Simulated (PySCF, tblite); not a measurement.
# C₆H₅BrF radical: geometry, infrared bands and EPR parameters

Aim: predict the infrared bands and EPR parameters of C₆H₅BrF radical (`FC1=C[CH][C@H](Br)C=C1`).

The runs use tblite 0.8.0 and PySCF 2.14.0, with density-fitted response routines of our own; the level of theory stands in each step. All values are computed, except where a source is named. Atoms are numbered from 0 throughout.

**1. The starting structure**

13 atoms, charge 0, multiplicity 2; geometry from: force field or distance geometry start.

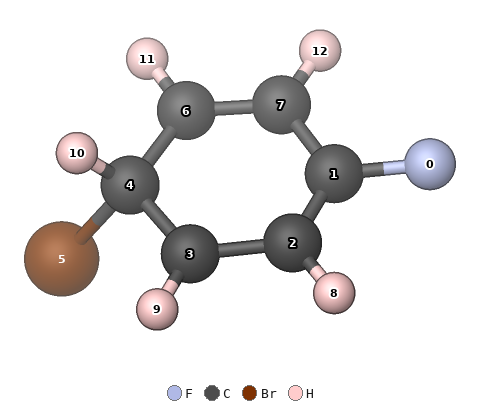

As it starts; fluorine light blue, carbon dark grey, bromine brown, hydrogen pink, atoms numbered.

**2. Geometry optimisation with GFN2-xTB**

The job: settings as JSON, then the geometry in Å.

```
{"job": {"kind": "relax", "xc": "GFN2-xTB", "basis": "xTB"}, "charge": 0, "multiplicity": 2}
F      2.679600    -0.343700    -1.022900
C      1.416500    -0.217200    -0.540500
C      0.581200    -1.259000    -0.592300
C     -0.772300    -1.137900    -0.079600
C     -1.227800     0.136900     0.566600
Br    -2.749600     0.787800    -0.482200
C     -0.182800     1.227500     0.559700
C      1.054600     1.046200     0.061300
H      0.887300    -2.195600    -1.043600
H     -1.431800    -2.008100    -0.103200
H     -1.598100    -0.044800     1.571300
H     -0.449300     2.177600     1.008500
H      1.788200     1.830900     0.079000
```

Run with:

```console
> OMP_NUM_THREADS=1 python probes_run.py task.json out
```

This one command runs all jobs of the session in turn.

The program printed:

```text
step      E/eV     max force
  0    -656.67821    4.261
  1    -656.95737    1.195
  2    -657.01820    0.836
  3    -657.10411    0.662
  4    -657.15110    0.594
  5    -657.20859    0.589
  6    -657.27560    1.113
  7    -657.33846    0.902
  8    -657.41563    0.528
  9    -657.43703    0.996
 10    -657.45812    0.393
 11    -657.48180    0.553
 12    -657.50852    0.836
 13    -657.53175    0.666
 14    -657.54478    0.279
 15    -657.55095    0.232
 16    -657.55646    0.376
 17    -657.56318    0.438
 18    -657.56879    0.308
 19    -657.57241    0.135
 20    -657.57524    0.167
 21    -657.57863    0.343
 22    -657.58319    0.398
 23    -657.58719    0.282
 24    -657.58885    0.089
 25    -657.58937    0.077
 26    -657.58983    0.081
 27    -657.59062    0.117
 28    -657.59171    0.119
 29    -657.59272    0.070
 30    -657.59333    0.055
 31    -657.59367    0.050
 32    -657.59403    0.062
 33    -657.59447    0.057
 34    -657.59503    0.064
 35    -657.59580    0.075
 36    -657.59698    0.131
 37    -657.59880    0.177
 38    -657.60122    0.180
 39    -657.60377    0.136
 40    -657.60621    0.130
 41    -657.60903    0.164
 42    -657.61243    0.198
 43    -657.61576    0.162
 44    -657.61802    0.097
 45    -657.61926    0.089
 46    -657.62001    0.090
 47    -657.62050    0.073
 48    -657.62084    0.056
 49    -657.62122    0.056
 50    -657.62168    0.071
 51    -657.62212    0.055
 52    -657.62237    0.038
 53    -657.62250    0.041
 54    -657.62263    0.043
 55    -657.62280    0.040
 56    -657.62295    0.026
 57    -657.62302    0.017
 58    -657.62304    0.013
 59    -657.62306    0.011
 60    -657.62308    0.008
```

Step by step: (not every step is listed)

| step | energy from step 0 (eV) | largest force (eV/Å) |
| --- | --- | --- |
| 0 | 0.0000 | 4.2613 |
| 1 | -0.2792 | 1.1947 |
| 2 | -0.3400 | 0.8358 |
| 3 | -0.4259 | 0.6620 |
| 4 | -0.4729 | 0.5943 |
| 5 | -0.5304 | 0.5889 |
| 6 | -0.5974 | 1.1133 |
| 7 | -0.6603 | 0.9024 |
| 8 | -0.7374 | 0.5284 |
| 12 | -0.8303 | 0.8364 |
| 16 | -0.8782 | 0.3758 |
| 20 | -0.8970 | 0.1669 |
| 24 | -0.9106 | 0.0886 |
| 28 | -0.9135 | 0.1187 |
| 32 | -0.9158 | 0.0624 |
| 36 | -0.9188 | 0.1314 |
| 40 | -0.9280 | 0.1301 |
| 44 | -0.9398 | 0.0971 |
| 48 | -0.9426 | 0.0563 |
| 52 | -0.9442 | 0.0376 |
| 55 | -0.9446 | 0.0397 |
| 56 | -0.9447 | 0.0255 |
| 57 | -0.9448 | 0.0171 |
| 58 | -0.9448 | 0.0132 |
| 59 | -0.9448 | 0.0114 |
| 60 | -0.9449 | 0.0083 |

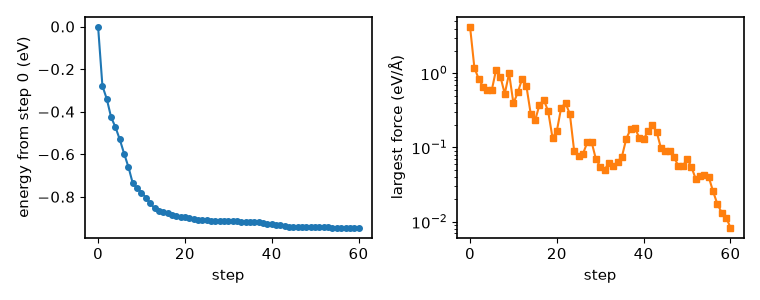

Energy and largest force along the relaxation.

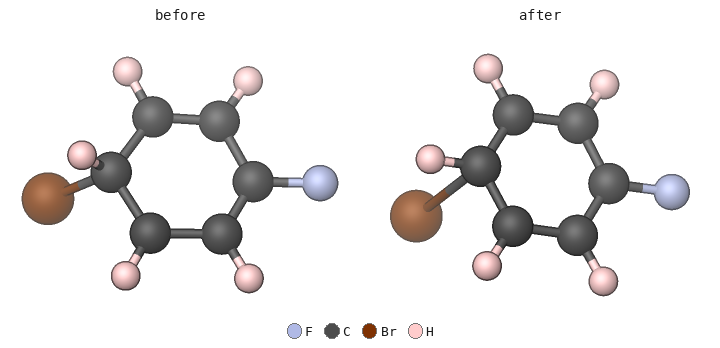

The geometry before (left) and after (right).

Distances of close pairs at the start and the end, largest changes first:

| bond | before (Å) | after (Å) | change (Å) |
| --- | --- | --- | --- |
| C4–Br5 | 1.959 | 3.035 | +1.075 |
| C4–C6 | 1.510 | 1.393 | -0.118 |
| C3–C4 | 1.500 | 1.393 | -0.107 |
| C2–C3 | 1.452 | 1.380 | -0.072 |
| C1–C7 | 1.445 | 1.388 | -0.058 |
| C1–C2 | 1.336 | 1.388 | +0.051 |
| C6–C7 | 1.346 | 1.380 | +0.034 |
| F0–C1 | 1.358 | 1.343 | -0.015 |

The next job starts from the end point, and lists it.

**3. Harmonic vibrations with GFN2-xTB**

The job: settings as JSON, then the geometry in Å.

```
{"job": {"kind": "ir", "xc": "GFN2-xTB", "basis": "xTB"}, "charge": 0, "multiplicity": 2}
F      2.454124    -0.194353    -1.382380
C      1.338683    -0.138218    -0.636723
C      0.517547    -1.255089    -0.574664
C     -0.625703    -1.190986     0.196110
C     -0.940113    -0.023657     0.887471
Br    -2.743415     1.001255    -1.327748
C     -0.097264     1.082589     0.816230
C      1.049331     1.032668     0.049468
H      0.781361    -2.143249    -1.126728
H     -1.283615    -2.044096     0.254489
H     -1.825363     0.013781     1.503147
H     -0.346826     1.984167     1.353714
H      1.716865     1.875670    -0.030113
```

The program printed:

```text
mode    cm-1     km/mol
  1      30.1      0.58
  2      39.1      0.32
  3      80.9      1.29
  4     223.2      5.60
  5     368.8      0.00
  6     376.8      6.44
  7     456.5      0.02
  8     483.2      9.74
  9     582.6      0.07
 10     643.5      0.30
 11     769.0     51.40
 12     804.8     23.72
 13     853.2      0.04
 14     897.1      0.42
 15     921.4      0.05
 16     924.5      1.27
 17     987.9      5.66
 18    1056.5      5.69
 19    1101.0      1.40
 20    1162.4     55.00
 21    1171.8      0.27
 22    1231.2    162.72
 23    1261.4      1.64
 24    1331.4      1.77
 25    1438.4      0.12
 26    1451.2    102.57
 27    1546.5      6.54
 28    1584.5    149.99
 29    3094.7      0.29
 30    3099.6      3.58
 31    3106.5     10.78
 32    3113.6      7.38
 33    3116.2      3.54
```

The strongest bands and the atoms that carry them (share of the mass-weighted mode):

| cm⁻¹ | km/mol | atoms |
| --- | --- | --- |
| 483 | 9.7 | F0 36 %, C4 22 %, C1 12 % |
| 769 | 51.4 | H10 23 %, H11 15 %, H9 15 %, C1 13 % |
| 805 | 23.7 | F0 26 %, C3 21 %, C6 21 %, C4 11 % |
| 1162 | 55.0 | H12 26 %, H8 26 %, H11 15 %, H9 15 % |
| 1231 | 162.7 | C1 41 %, H11 15 %, H9 14 %, F0 12 % |
| 1451 | 102.6 | C1 20 %, C3 13 %, C6 12 %, C7 10 % |
| 1584 | 150.0 | C7 22 %, C2 22 %, C6 21 %, C3 21 % |
| 3106 | 10.8 | H10 41 %, H11 19 %, H8 13 %, H9 12 % |

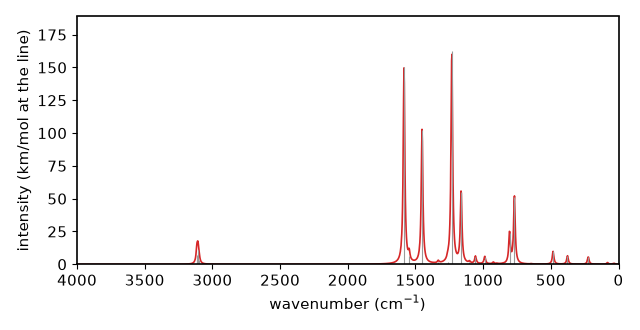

The infrared spectrum from these modes, unscaled. Lines are broadened to a width of 14 cm⁻¹ (Lorentzian).

The optimised geometry no longer has the bonds of the starting formula, so what follows describes that rearranged structure.

**4. EPR parameters: B3LYP/def2-TZVP-core+pcH-1**

The job, as its differences from that of step 3:

```diff
@@ -1,2 +1,2 @@
-{"job": {"kind": "ir", "xc": "GFN2-xTB", "basis": "xTB"}, "charge": 0, "multiplicity": 2}
+{"job": {"kind": "epr", "basis": "pcH-1"}, "charge": 0, "multiplicity": 2}
 F      2.454124    -0.194353    -1.382380
```

Level: UKS B3LYP, def2-TZVP-core on Br, pcH-1 on C F H, non-relativistic, mean-field spin-orbit, GIAO.

The program printed:

```text
UKS, coarse grid
  cycle   1  E = -2905.55449894  |g| = 1.58e+00
  cycle   2  E = -2905.47208233  |g| = 7.28e-01
  cycle   3  E = -2905.36945874  |g| = 6.98e-01
  cycle   4  E = -2905.65000346  |g| = 2.35e-01
  cycle   5  E = -2905.67580724  |g| = 5.08e-02
  cycle   6  E = -2905.67641125  |g| = 2.92e-02
  cycle   7  E = -2905.67682899  |g| = 1.08e-02
  cycle   8  E = -2905.67690168  |g| = 2.93e-03
  cycle   9  E = -2905.67691202  |g| = 1.86e-03
  cycle  10  E = -2905.67691651  |g| = 9.70e-04
UKS, final grid
  cycle   1  E = -2905.67695263  |g| = 1.13e-03
  cycle   2  E = -2905.67695248  |g| = 1.74e-03
  cycle   3  E = -2905.67695389  |g| = 2.98e-04
  cycle   4  E = -2905.67695410  |g| = 2.91e-04
  cycle   5  E = -2905.67695433  |g| = 1.00e-04
  cycle   6  E = -2905.67695436  |g| = 5.91e-05
  cycle   7  E = -2905.67695437  |g| = 3.63e-05
  cycle   8  E = -2905.67695438  |g| = 2.49e-05
  cycle   9  E = -2905.67695439  |g| = 7.36e-06
  cycle  10  E = -2905.67695439  |g| = 5.41e-06
E = -2905.67695439 Eh   <S^2> = 0.7533 (exact 0.7500)
g shifts (ppm)      1          2          3
  rmc          -284       -284       -284
  gc            -40         80         78
  oz_so       -2062    1076038    1087115
  total       -2027    1076386    1086909
hyperfine (MHz)  atom isotope    a_iso     a_fc   dipolar eigenvalues
    0   19F      15.56      15.56    -30.92    -28.95     59.88
    1   13C       6.78       6.78     -6.87     -6.19     13.06
    2   13C      -4.88      -4.88     -2.94      1.19      1.75
    3   13C       3.62       3.62     -5.74     -4.74     10.47
    4   13C      16.22      16.22     -9.52     -9.21     18.74
    5  79Br     -48.73     -48.73   -606.01   -604.62   1210.63
    6   13C       3.64       3.64     -5.74     -4.74     10.48
    7   13C      -4.89      -4.89     -2.95      1.20      1.75
    8    1H       0.96       0.96     -1.02      0.01      1.01
    9    1H      -3.91      -3.91     -3.75     -0.56      4.30
   10    1H       0.05       0.05     -6.01     -1.22      7.23
   11    1H      -3.91      -3.91     -3.75     -0.56      4.31
   12    1H       0.96       0.96     -1.02      0.02      1.01
```

Wall time 3.1 min (1 thread of Arm Neoverse V2, shared host); peak memory 1.4 GiB.

Principal g values 2.00029, 3.07871, 3.08923; g(iso) = 2.72274, against 2.00232 for a free electron. They are not to be trusted: the run shows nearly degenerate orbitals, where second-order g theory doesn't apply.

Hyperfine couplings, nucleus by nucleus at this fixed geometry (no averaging over rotations):

| nuclei | isotope | a(iso) (MHz) | a(iso) (G, at g = 2.0023) | largest dipolar term (MHz) |
| --- | --- | --- | --- | --- |
| Br5 | 79Br | -48.7 | -17.4 | 1210.6 |
| C4 | 13C | 16.2 | 5.8 | 18.7 |
| F0 | 19F | 15.6 | 5.6 | 59.9 |
| C1 | 13C | 6.8 | 2.4 | 13.1 |
| C7 | 13C | -4.9 | -1.7 | -2.9 |
| C2 | 13C | -4.9 | -1.7 | -2.9 |
| H11 | 1H | -3.9 | -1.4 | 4.3 |
| H9 | 1H | -3.9 | -1.4 | 4.3 |
| C6 | 13C | 3.6 | 1.3 | 10.5 |
| C3 | 13C | 3.6 | 1.3 | 10.5 |
| H12 | 1H | 1.0 | 0.3 | -1.0 |
| H8 | 1H | 1.0 | 0.3 | -1.0 |
| H10 | 1H | 0.0 | 0.0 | 7.2 |

Mulliken spin populations:

F0 0.01; C1 0.07; C2 -0.03; C3 0.05; C4 0.07; Br5 0.80; C6 0.05; C7 -0.03; H8 0.00; H9 0.00; H10 0.00; H11 0.00; H12 0.00

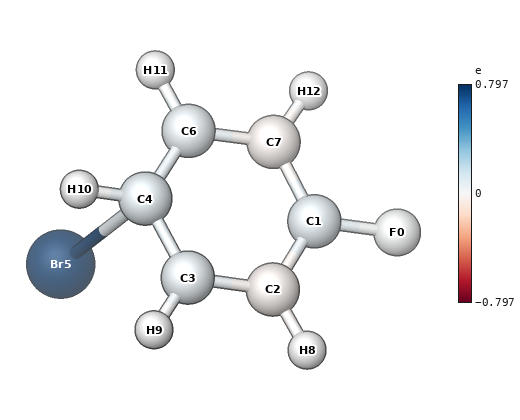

Mulliken spin populations, as colours on the atoms.

The fields below are evaluated on a grid from the run's orbitals.

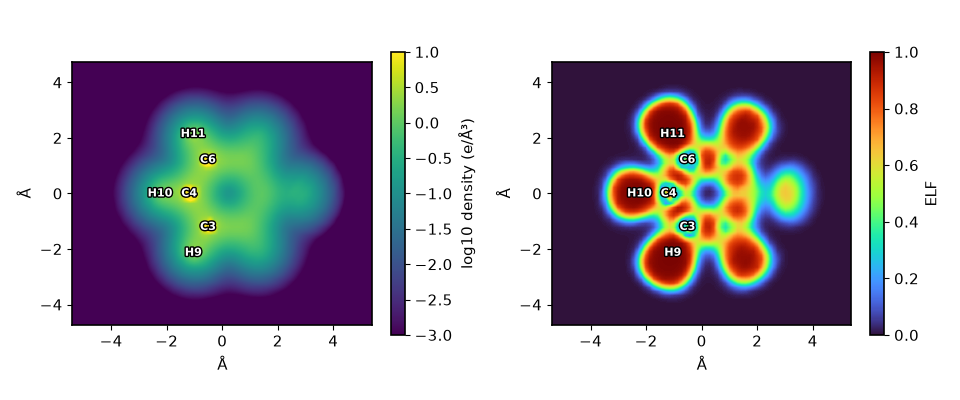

Density (left) and ELF (right) in a plane through or near 6 of the atoms.

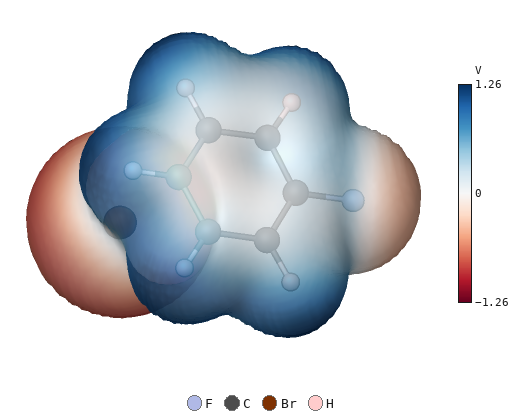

The potential that a unit positive charge feels on the 0.002 e/bohr³ surface, from -0.86 V near Br5 to 1.26 V near H8.

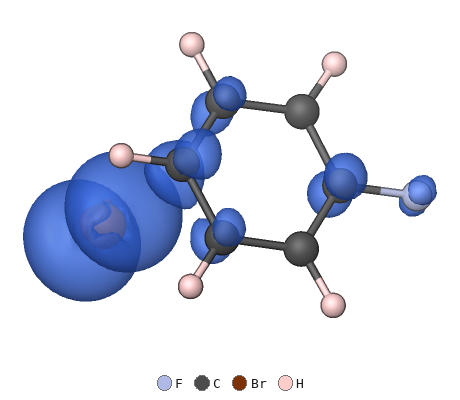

Spin density at ±0.03 e/Å³ (alpha excess blue, beta excess red).

**5. Results**

| quantity | value |
| --- | --- |
| strongest single infrared mode (GFN2-xTB) | 1231 cm⁻¹, 163 km/mol |
| zero-point energy (GFN2-xTB) | 56.2 kcal/mol |
| g(iso) (B3LYP) | 2.72274 |
| ⟨S²⟩ | 0.753 (exact 0.75) |
| largest a(iso) | 79Br on Br5, -48.7 MHz |
| potential on the surface of density 0.002 e/bohr³, 1st and 99th percentile | -0.86 V and 1.26 V |
| property runs in this session | 1, of which 0 failed and 1 gave unsound results |

Over 60 steps the energy fell by 0.945 eV; of the close pairs, C4–Br5 changed most, 1.959 to 3.035 Å. The frame itself reshapes: C4···Br5 goes from 1.96 to 3.03 Å. No mode is imaginary among the 33: a minimum at this level. The strongest single mode, at 1231 cm⁻¹, has its largest shares on C1, H11, H9 and F0 (the list is cut at 4 atoms). GFN2-xTB is a fitted tight-binding method: band positions and strengths are rough. Its intensities can rank the bands wrongly. The structure rearranged or came apart on optimisation; the results belong to the end geometry, not to the formula as drawn. Br5 carries the largest spin population, 0.80 e. The isotropic g lies 720.4 ppt above the free-electron value. These values are not to be trusted: the run shows nearly degenerate orbitals, where second-order g theory doesn't apply. The hyperfine terms hold no scalar relativity, which the heavier nuclei need. Their spin-orbit part is missing too, as the state is near-degenerate. The conformer search found further structures of the same energy, which may be mirror or relabelled copies of this one.
